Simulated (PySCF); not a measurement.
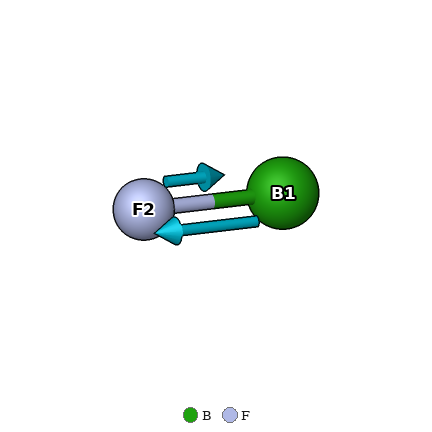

The arrows show one normal mode. Harmonic vibrations computed with RKS-based PBE, B def2-SVP, F def2-SVP; non-relativistic; density fitting (PySCF 2.14.0) at a stationary point of the same level.

What kind of motion is it?

Answer. Mostly B–F stretching.

At what wavenumber does it lie?

Answer. 1374 cm⁻¹, symmetry σ+ in C∞v, infrared intensity 124 km/mol; it is mode 1 of 1 counted from the lowest.

Time and hardware: the PySCF run behind this (2 atoms in its input) took 1.4 s on one thread of AMD EPYC 9R45 (Zen 5). The host was shared with other jobs.
